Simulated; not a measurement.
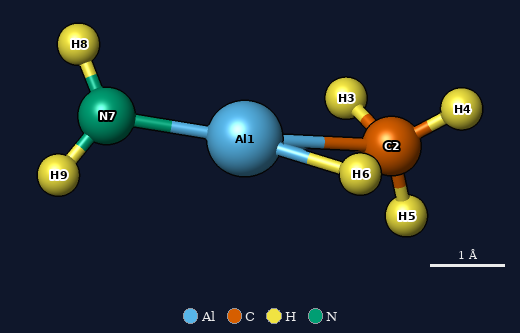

Figure 1. The structure as given in the input (ball-and-stick view, seen at a tilt; atoms are numbered from 1 in the order of the input). Sticks mark near contacts. Bond lengths as drawn: Al–C 2.17 Å, Al–H 1.76 Å, Al–N 1.92 Å, C–H 1.11 Å and H–N 1.06 Å.

## Geometry relaxation of CH₆AlN

The run: geometry relaxation of CH₆AlN. Method and program: RKS PBE0/def2-SVP.

The input holds or restrains some coordinates. It belongs to a series of runs on one base structure; here: pulled along the bonds that form and break, towards end B. Figures and captions count atoms from 1; the log counts them from 0 in places.

What the program printed
```
The last accepted step is kept in [file] (removed where the run ends without a failure and the disk answers)
Engine: dft, aarch64-unknown-linux-gnu
Functional definition: PBE0
  parameter a = 0.25
  parameter kappa = 0.804
  parameter beta = 0.06672455060314922
  exchange = (1 - a)*pbe_x(kappa = kappa, mu = beta*pi^2/3) + a*exact_x
  correlation = pbe_c(beta = beta)
823 factors; integrals over basis functions are off by at most 3.3e-4 eV
mean field evaluation 1: about -9196.2564 eV, gradient 6.8e1 eV
mean field evaluation 2: about -9164.9178 eV, gradient 1.1e2 eV
mean field evaluation 4: about -9206.5920 eV, gradient 1.2e1 eV
mean field evaluation 8: about -9207.0046 eV, gradient 2.6e-1 eV
mean field evaluation 16: about -9207.0049 eV, gradient 3.3e-5 eV
mean field -9207.00493283 eV, -338.3511905496 hartree, gradient 3.3e-5 eV, S^2 0.000000; 0 other end points of the search recorded, 0 dependent functions left out
the calculation of the forces begins
reference -9207.00496364 eV, -338.3511916815 hartree; 16, 16 occupied and 60, 60 virtual orbitals, 823 factors
relax step   1: F+E_penalty+E_count = -9207.00493283 eV  Δ(F+E_penalty+E_count) = +0.000e0 eV  max|allowed force component| = 3.576e0 eV/Å  E_restraint = 32.59051898 eV  max|allowed force component, restraints' pulls added| = 5.146e1 eV/Å  Δτ_max = 0.0000 Å  (28 SCF iters, accepted)
  distance C 1 - H 5 = 1.5255 Å
  distance Al 0 - C 1 = 2.1700 Å
  distance Al 0 - H 5 = 1.7600 Å
these checks for a lower state are left out or cut short: starts, cluster_reference, orbital_swaps, neighbouring_geometries, increment
823 factors; integrals over basis functions are off by at most 4.0e-4 eV
mean field -9207.92586315 eV, -338.3850341146 hartree, gradient 1.0e-5 eV, S^2 0.000000; 0 other end points of the search recorded, 0 dependent functions left out
[... from here on the field's lines of each further geometry are left out, up to the last ...]
relax step   2: F+E_penalty+E_count = -9207.92586315 eV  Δ(F+E_penalty+E_count) = -9.209e-1 eV  max|allowed force component| = 4.636e0 eV/Å  E_restraint = 18.26988286 eV  max|allowed force component, restraints' pulls added| = 3.710e1 eV/Å  Δτ_max = 0.1924 Å  (34 SCF iters, accepted)
relax step   3: F+E_penalty+E_count = -9208.19582523 eV  Δ(F+E_penalty+E_count) = -2.700e-1 eV  max|allowed force component| = 6.416e0 eV/Å  E_restraint = 7.56746220 eV  max|allowed force component, restraints' pulls added| = 1.764e1 eV/Å  Δτ_max = 0.1949 Å  (28 SCF iters, accepted)
relax step   4: F+E_penalty+E_count = -9208.75294135 eV  Δ(F+E_penalty+E_count) = -5.571e-1 eV  max|allowed force component| = 8.553e0 eV/Å  E_restraint = 1.61221170 eV  max|allowed force component, restraints' pulls added| = 6.756e0 eV/Å  Δτ_max = 0.1994 Å  (27 SCF iters, accepted)
relax step   5: F+E_penalty+E_count = -9210.49268039 eV  Δ(F+E_penalty+E_count) = -1.740e0 eV  max|allowed force component| = 2.673e0 eV/Å  E_restraint = 0.03609455 eV  max|allowed force component, restraints' pulls added| = 1.405e0 eV/Å  Δτ_max = 0.1964 Å  (28 SCF iters, accepted)
relax step   6: F+E_penalty+E_count = -9211.04881679 eV  Δ(F+E_penalty+E_count) = -5.561e-1 eV  max|allowed force component| = 1.267e0 eV/Å  E_restraint = 0.02827209 eV  max|allowed force component, restraints' pulls added| = 1.423e0 eV/Å  Δτ_max = 0.1975 Å  (28 SCF iters, accepted)
relax step   7: F+E_penalty+E_count = -9211.25804832 eV  Δ(F+E_penalty+E_count) = -2.092e-1 eV  max|allowed force component| = 6.463e-1 eV/Å  E_restraint = 0.01955015 eV  max|allowed force component, restraints' pulls added| = 6.463e-1 eV/Å  Δτ_max = 0.2000 Å  (26 SCF iters, accepted)
relax step   8: F+E_penalty+E_count = -9211.33701368 eV  Δ(F+E_penalty+E_count) = -7.897e-2 eV  max|allowed force component| = 5.065e-1 eV/Å  E_restraint = 0.01002222 eV  max|allowed force component, restraints' pulls added| = 4.985e-1 eV/Å  Δτ_max = 0.2000 Å  (26 SCF iters, accepted)
relax step   9: F+E_penalty+E_count = -9211.37000064 eV  Δ(F+E_penalty+E_count) = -3.299e-2 eV  max|allowed force component| = 4.862e-1 eV/Å  E_restraint = 0.00498946 eV  max|allowed force component, restraints' pulls added| = 1.162e-1 eV/Å  Δτ_max = 0.2000 Å  (27 SCF iters, accepted)
relax step  10: F+E_penalty+E_count = -9211.36619253 eV  Δ(F+E_penalty+E_count) = +3.808e-3 eV  max|allowed force component| = 9.205e-1 eV/Å  E_restraint = 0.01531617 eV  max|allowed force component, restraints' pulls added| = 9.205e-1 eV/Å  Δτ_max = 0.1951 Å  (27 SCF iters, rejected (line search))
relax step  11: F+E_penalty+E_count = -9211.38229979 eV  Δ(F+E_penalty+E_count) = -1.230e-2 eV  max|allowed force component| = 4.540e-1 eV/Å  E_restraint = 0.00475171 eV  max|allowed force component, restraints' pulls added| = 1.522e-1 eV/Å  Δτ_max = 0.0953 Å  (24 SCF iters, accepted)
relax step  12: F+E_penalty+E_count = -9211.38981509 eV  Δ(F+E_penalty+E_count) = -7.515e-3 eV  max|allowed force component| = 4.696e-1 eV/Å  E_restraint = 0.00405510 eV  max|allowed force component, restraints' pulls added| = 3.229e-1 eV/Å  Δτ_max = 0.0986 Å  (23 SCF iters, accepted)
relax step  13: F+E_penalty+E_count = -9211.40486611 eV  Δ(F+E_penalty+E_count) = -1.505e-2 eV  max|allowed force component| = 4.360e-1 eV/Å  E_restraint = 0.00374176 eV  max|allowed force component, restraints' pulls added| = 5.949e-2 eV/Å  Δτ_max = 0.0802 Å  (23 SCF iters, accepted)
relax step  14: F+E_penalty+E_count = -9211.41810908 eV  Δ(F+E_penalty+E_count) = -1.324e-2 eV  max|allowed force component| = 5.782e-1 eV/Å  E_restraint = 0.01156254 eV  max|allowed force component, restraints' pulls added| = 7.318e-1 eV/Å  Δτ_max = 0.1961 Å  (27 SCF iters, accepted)
relax step  15: F+E_penalty+E_count = -9211.43895828 eV  Δ(F+E_penalty+E_count) = -2.085e-2 eV  max|allowed force component| = 3.220e-1 eV/Å  E_restraint = 0.00302918 eV  max|allowed force component, restraints' pulls added| = 1.358e-1 eV/Å  Δτ_max = 0.1707 Å  (26 SCF iters, accepted)
relax step  16: F+E_penalty+E_count = -9211.44712994 eV  Δ(F+E_penalty+E_count) = -8.172e-3 eV  max|allowed force component| = 3.073e-1 eV/Å  E_restraint = 0.00440462 eV  max|allowed force component, restraints' pulls added| = 3.095e-1 eV/Å  Δτ_max = 0.1951 Å  (27 SCF iters, accepted)
the calculation of the forces begins
reference -9211.45729037 eV, -338.5148116713 hartree; 16, 16 occupied and 60, 60 virtual orbitals, 823 factors
relax step  17: F+E_penalty+E_count = -9211.45726092 eV  Δ(F+E_penalty+E_count) = -1.013e-2 eV  max|allowed force component| = 2.764e-1 eV/Å  E_restraint = 0.00181165 eV  max|allowed force component, restraints' pulls added| = 4.515e-2 eV/Å  Δτ_max = 0.1644 Å  (27 SCF iters, accepted)
  distance C 1 - H 5 = 1.1037 Å
  distance Al 0 - C 1 = 3.1788 Å
  distance Al 0 - H 5 = 2.7620 Å
823 factors; integrals over basis functions are off by at most 6.3e-4 eV
mean field evaluation 128: about -9210.3741 eV, gradient 2.0e1 eV
```

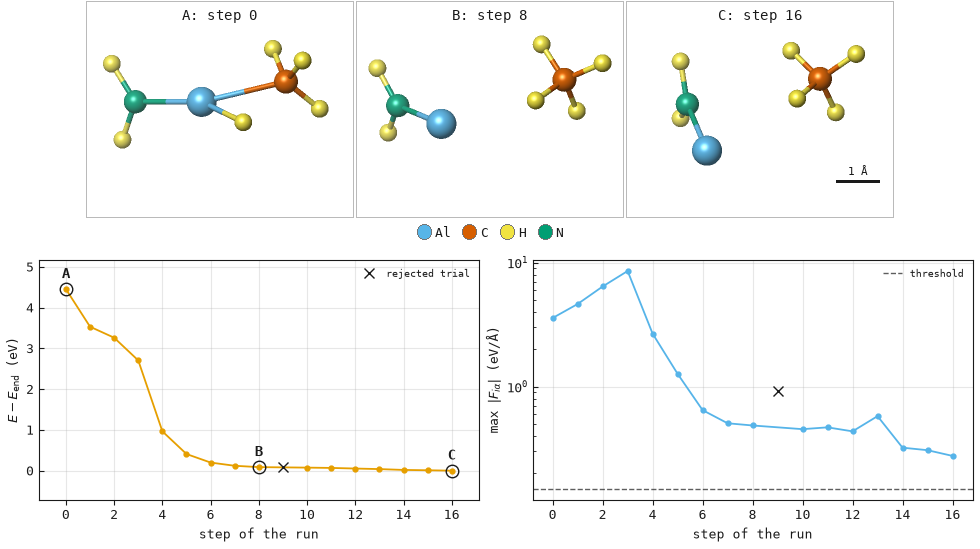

Figure 2. Frames of the restrained relaxation (ball-and-stick view, seen at a tilt) above the curves, on which the letters mark them (the first geometry is step 0 here and step 1 in the log).

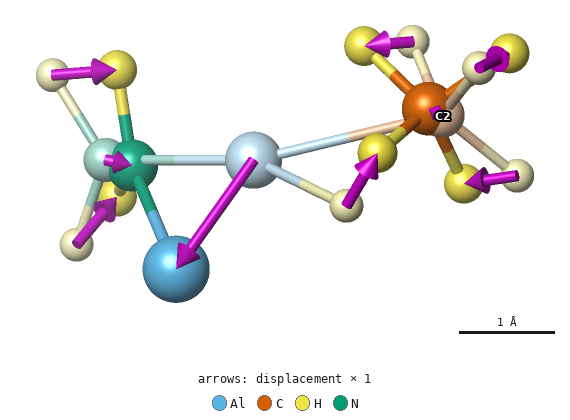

Figure 3. Start (faint) and end (solid) with the displacements as pink arrows, at true length (ball-and-stick view, seen at a tilt). The two geometries are laid on each other by the best rigid fit. The energy falls by 4.452 eV in 16 geometry steps. The largest force component goes from 3.6 to 0.28 eV/Å. The line search rejected the trial step at point 9 (counted from 0) and went back. The largest move after the best rigid fit is that of Al1, 1.45 Å. Largest moves by element: Al 1.45 Å, H 0.76 Å, N 0.30 Å, C 0.16 Å. Distances before and after: Al1–C2 2.170 → 3.179 Å, Al1–H6 1.760 → 2.762 Å, C2–H6 1.526 → 1.104 Å, Al1–N7 1.920 → 1.807 Å. New bonds form: C2–H6 (1.53 → 1.10 Å). Bonds break: Al1–C2 (2.17 → 3.18 Å), Al1–H6 (1.76 → 2.76 Å). Among the angles that change: H8–N7–H9 120.0° → 108.2°, Al1–N7–H8 120.0° → 128.5°, Al1–N7–H9 120.0° → 123.3°. (Atoms are counted from 1 in the order of the input.)

```
mean field -9211.45726092 eV, -338.5148105889 hartree, gradient 2.1e-5 eV, S^2 0.000000; 1 other end points of the search recorded, 0 dependent functions left out
the calculation of the forces begins
reference -9211.45729037 eV, -338.5148116713 hartree; 16, 16 occupied and 60, 60 virtual orbitals, 823 factors
Total energy: -9211.45729037 eV, -338.5148116713 hartree
Atom 0 at     0.228327     0.249837    -1.395227 Å, force    -0.125842     0.044660    -0.276417 eV/Å
Atom 1 at     1.345588    -0.073054     1.563197 Å, force     0.142416    -0.073506     0.106047 eV/Å
Atom 2 at     0.337046    -0.506543     1.582550 Å, force    -0.010970     0.029263     0.008997 eV/Å
Atom 3 at     1.881156    -0.342937     2.485255 Å, force     0.005459    -0.025440    -0.025927 eV/Å
Atom 4 at     1.271030     1.021034     1.495743 Å, force    -0.005690    -0.007055    -0.007414 eV/Å
Atom 5 at     1.901305    -0.451015     0.687673 Å, force    -0.019695     0.035509     0.187402 eV/Å
Atom 6 at    -1.456990     0.060718    -0.771541 Å, force     0.007473     0.028285    -0.005162 eV/Å
Atom 7 at    -1.861904    -0.726529    -0.269287 Å, force     0.007485    -0.001130     0.012841 eV/Å
Atom 8 at    -2.180858     0.768489    -0.892362 Å, force    -0.000637    -0.030586    -0.000368 eV/Å
Dipole moment:    -0.299338    -0.048815     0.249001 e Å
```

Trajectory as extended XYZ (Å, eV, eV/Å), 12 of the 17 frames kept, from step=1 to step=17
```
9
Properties=species:S:1:pos:R:3:forces:R:3 step=1 energy=-9207.00493
Al    0.0000    0.0000    0.0000   -2.1726   0.2757  -3.4725
C     1.4047    0.0000    1.6540    3.5756   0.2875  -0.2200
H     0.4051   -0.3092    2.0245   -0.5348  -0.2744  -0.5362
H     2.1723   -0.7111    2.0245   -0.2941  -0.0111   0.4370
H     1.6368    1.0203    2.0245   -0.1852  -0.0730  -0.0246
H     1.7519    0.0000    0.1685   -1.3699  -0.0195   2.5355
N    -1.6627    0.0000   -0.9600    0.6336  -0.3385   0.8728
H    -2.3316   -0.8164   -0.8614    0.4691   1.6235  -0.5179
H    -1.9118    0.8164   -1.5886   -0.1217  -1.4702   0.9258
9
Properties=species:S:1:pos:R:3:forces:R:3 step=2 energy=-9207.92586
Al   -0.1659    0.0013   -0.0974   -0.3884   0.2685  -1.5993
C     1.4822    0.0011    1.6774    0.9873   0.1205  -2.4165
H     0.4133   -0.3079    2.0169    1.4637   0.2438  -1.3164
H     2.1798   -0.7170    2.0318    1.1260  -0.8551   1.2427
H     1.6395    1.0236    2.0268    0.2889   0.3433   0.1681
H     1.8397   -0.0001    0.2470   -1.6532   0.0007   4.6358
N    -1.6779   -0.0012   -0.9664   -1.4996  -0.1059  -0.6189
H    -2.3320   -0.8104   -0.8642    0.0840   1.2015  -0.6268
H    -1.9139    0.8107   -1.5858   -0.4088  -1.2174   0.5312
9
Properties=species:S:1:pos:R:3:forces:R:3 step=4 energy=-9208.75294
Al   -0.4447    0.0080   -0.3066    8.5526   0.2508   3.8639
C     1.6621    0.0074    1.6897   -3.0548   0.2098  -2.1154
H     0.5021   -0.2929    1.9726    2.9229   0.4246  -1.3953
H     2.2443   -0.7568    2.0873    1.7848  -1.1283   1.8807
H     1.6651    1.0358    2.0388    0.8900   0.3289   0.5419
H     1.9953    0.0002    0.5516   -1.4509   0.0482   2.2422
N    -1.8083    0.0005   -1.0380   -6.7559  -0.1515  -3.3900
H    -2.3819   -0.8051   -0.8966   -1.5083  -0.1509  -0.7614
H    -1.9692    0.8029   -1.6127   -1.3804   0.1683  -0.8666
9
Properties=species:S:1:pos:R:3:forces:R:3 step=5 energy=-9210.49268
Al   -0.4257    0.0093   -0.4658    2.6728   0.0854   0.6241
C     1.7482    0.0046    1.7769   -1.4236  -0.2515  -0.6626
H     0.6603   -0.2879    1.9021    1.0867   0.0170  -0.4457
H     2.3371   -0.7785    2.2342    0.6454   0.1596   1.0301
H     1.7459    1.0472    2.1092    0.7653  -0.0066   0.5715
H     2.0531   -0.0043    0.7149   -0.4680   0.0215   0.2161
N    -1.9884    0.0181   -1.1103   -0.4928  -0.0677   0.1866
H    -2.5240   -0.8151   -0.9688   -1.3807  -0.0127  -0.7359
H    -2.1419    0.8065   -1.7063   -1.4050   0.0550  -0.7842
9
Properties=species:S:1:pos:R:3:forces:R:3 step=7 energy=-9211.25805
Al   -0.2430   -0.0232   -0.7052   -0.4175   0.0439  -0.5555
C     1.7474   -0.0241    1.8043    0.4876  -0.0617   0.0344
H     0.7496   -0.4702    1.8668   -0.0610  -0.1132   0.0482
H     2.4418   -0.5790    2.4572   -0.0824   0.1935   0.0964
H     1.6759    1.0366    2.0874    0.0917  -0.0602   0.0740
H     2.1070   -0.0923    0.7645   -0.0629   0.0022   0.2523
N    -2.0040    0.0430   -1.1341    0.6463   0.0310   0.1055
H    -2.6574   -0.7265   -0.9688   -0.2133   0.5262  -0.2907
H    -2.3526    0.8356   -1.6861   -0.3884  -0.5616   0.2354
9
Properties=species:S:1:pos:R:3:forces:R:3 step=8 energy=-9211.33701
Al   -0.1696    0.0217   -0.7799   -0.2340   0.0388  -0.5065
C     1.7245   -0.0498    1.7895    0.4034  -0.0764   0.1537
H     0.7841   -0.6041    1.8952   -0.0449  -0.0622   0.0546
H     2.4511   -0.4203    2.5321   -0.0645   0.0821  -0.0101
H     1.5325    1.0211    1.9488    0.0207  -0.0256  -0.0178
H     2.1141   -0.2027    0.7700    0.0147   0.0327   0.2764
N    -1.9357    0.0553   -1.1443    0.3933  -0.1719   0.2101
H    -2.6298   -0.6496   -0.9411   -0.2329  -0.3161   0.1045
H    -2.4064    0.8284   -1.5843   -0.2558   0.4985  -0.2649
9
Properties=species:S:1:pos:R:3:forces:R:3 step=10 energy=-9211.36619 accepted=F
Al    0.0016    0.0769   -1.0005   -0.4163   0.0335  -0.4823
C     1.6307   -0.0775    1.7410    0.1826   0.1651   0.2632
H     0.7362   -0.6932    1.9244    0.0285   0.0529   0.0289
H     2.3430   -0.2160    2.5794   -0.1674   0.0480  -0.2268
H     1.3373    0.9910    1.6705    0.1166  -0.3657   0.0418
H     2.0834   -0.3862    0.7845    0.0682   0.0654   0.2740
N    -1.8120    0.0730   -1.1011   -0.7172   0.8010   0.0677
H    -2.4507   -0.6951   -0.8745    0.1919   0.1204  -0.0792
H    -2.4047    0.9271   -1.2377    0.7131  -0.9205   0.1128
9
Properties=species:S:1:pos:R:3:forces:R:3 step=11 energy=-9211.38230
Al   -0.0279    0.0574   -0.9629   -0.4131   0.0473  -0.4540
C     1.6433   -0.0708    1.7456    0.2403  -0.0339   0.1572
H     0.7372   -0.6700    1.9146   -0.0059  -0.0002  -0.0022
H     2.3583   -0.2665    2.5598   -0.0094   0.0125  -0.0079
H     1.3820    0.9976    1.7365    0.0022  -0.0394  -0.0051
H     2.0866   -0.3382    0.7731    0.0186   0.0221   0.2558
N    -1.8413    0.0884   -1.0413   -0.0078   0.0656  -0.0690
H    -2.4800   -0.6956   -0.9015    0.0656   0.0782   0.0256
H    -2.3936    0.8979   -1.3380    0.1096  -0.1522   0.0997
9
Properties=species:S:1:pos:R:3:forces:R:3 step=13 energy=-9211.40487
Al    0.0523    0.0774   -1.0865   -0.2334   0.0379  -0.4360
C     1.5737   -0.0720    1.7059    0.2367  -0.0694   0.1183
H     0.6595   -0.6640    1.8554   -0.0098   0.0093  -0.0060
H     2.2549   -0.2462    2.5523    0.0001  -0.0047   0.0050
H     1.3207    0.9964    1.6590   -0.0119  -0.0100  -0.0106
H     2.0597   -0.3678    0.7610   -0.0155   0.0390   0.2626
N    -1.7542    0.0796   -1.0096    0.0182  -0.0003   0.0595
H    -2.3643   -0.7025   -0.7772    0.0132   0.0059   0.0008
H    -2.3376    0.8992   -1.1743    0.0024  -0.0076   0.0064
9
Properties=species:S:1:pos:R:3:forces:R:3 step=14 energy=-9211.41811
Al    0.1471    0.1033   -1.2381   -0.5782   0.0429  -0.2225
C     1.4893   -0.0734    1.6531    0.2582  -0.1129   0.0900
H     0.5605   -0.6522    1.7675    0.0209   0.0476  -0.0176
H     2.1241   -0.2330    2.5414   -0.0528   0.0072  -0.1019
H     1.2505    0.9970    1.5667    0.0001  -0.0486   0.0006
H     2.0270   -0.3994    0.7418   -0.0865   0.0790   0.3349
N    -1.6408    0.0966   -0.8506    0.1380  -0.0016  -0.2275
H    -2.2229   -0.7208   -0.6562    0.1343   0.1052   0.0480
H    -2.2702    0.8820   -1.0398    0.1660  -0.1187   0.0960
9
Properties=species:S:1:pos:R:3:forces:R:3 step=16 energy=-9211.44713
Al    0.2228    0.1630   -1.3767   -0.3073   0.0273  -0.2642
C     1.3749   -0.0685    1.5829    0.1165  -0.0217   0.1153
H     0.3906   -0.5621    1.6158    0.1031   0.0529  -0.0102
H     1.9364   -0.2995    2.5023   -0.0494   0.0127  -0.0530
H     1.2308    1.0213    1.5047    0.0244  -0.1114   0.0224
H     1.9499   -0.4174    0.7066   -0.0805   0.0365   0.2086
N    -1.5037    0.0630   -0.8247   -0.0136  -0.2639   0.1798
H    -1.9736   -0.7396   -0.3893    0.1936   0.2680  -0.1686
H    -2.1635    0.8397   -0.8356    0.0133  -0.0004  -0.0301
9
Properties=species:S:1:pos:R:3:forces:R:3 step=17 energy=-9211.45726
Al    0.2283    0.2498   -1.3952   -0.1258   0.0447  -0.2764
C     1.3456   -0.0731    1.5632    0.1424  -0.0735   0.1060
H     0.3370   -0.5065    1.5825   -0.0110   0.0293   0.0090
H     1.8812   -0.3429    2.4853    0.0055  -0.0254  -0.0259
H     1.2710    1.0210    1.4957   -0.0057  -0.0071  -0.0074
H     1.9013   -0.4510    0.6877   -0.0197   0.0355   0.1874
N    -1.4570    0.0607   -0.7715    0.0075   0.0283  -0.0052
H    -1.8619   -0.7265   -0.2693    0.0075  -0.0011   0.0128
H    -2.1809    0.7685   -0.8924   -0.0006  -0.0306  -0.0004
```

The run was set up as follows.

Input
```yaml
crystal:
  periodic: [false, false, false]
  atoms:
    - { symbol: Al, position_ang: [0.0, 0.0, 0.0] }
    - { symbol: C, position_ang: [1.4047, 0.0, 1.654] }
    - { symbol: H, position_ang: [0.4051, -0.3092, 2.0245] }
    - { symbol: H, position_ang: [2.1723, -0.7111, 2.0245] }
    - { symbol: H, position_ang: [1.6368, 1.0203, 2.0245] }
    - { symbol: H, position_ang: [1.7519, 0.0, 0.1685] }
    - { symbol: "N", position_ang: [-1.6627, 0.0, -0.96] }
    - { symbol: H, position_ang: [-2.3316, -0.8164, -0.8614] }
    - { symbol: H, position_ang: [-1.9118, 0.8164, -1.5886] }
basis:
  gaussian: { orbitals: def2-SVP }
hamiltonian:
  xc: pbe0
relax:
  f_tol: 0.15
  max_steps: 25
  restrain:
    - { distance: [1, 5], at: 1.11, k: 30.0 }
    - { distance: [0, 1], at: 3.17, k: 30.0 }
    - { distance: [0, 5], at: 2.76, k: 30.0 }
```

Command:
```bash
dft run input.yaml --threads 1 --pin off --max-ram 2048MiB --backend cpu --events-out ev --progress --plain --runs-dir out
```

Summary

- outcome: converged under the restraints of the input
- total energy: −9211.4573 eV
- mean-field energy: −9211.4573 eV
- largest force (length of the vector) at the end, held atoms and coordinates included: 0.307 eV/Å
- hardware: 1 thread of Arm Neoverse V1, 24 GiB of memory available, shared host
- wall time: 41 s
- peak memory: 0.16 GiB
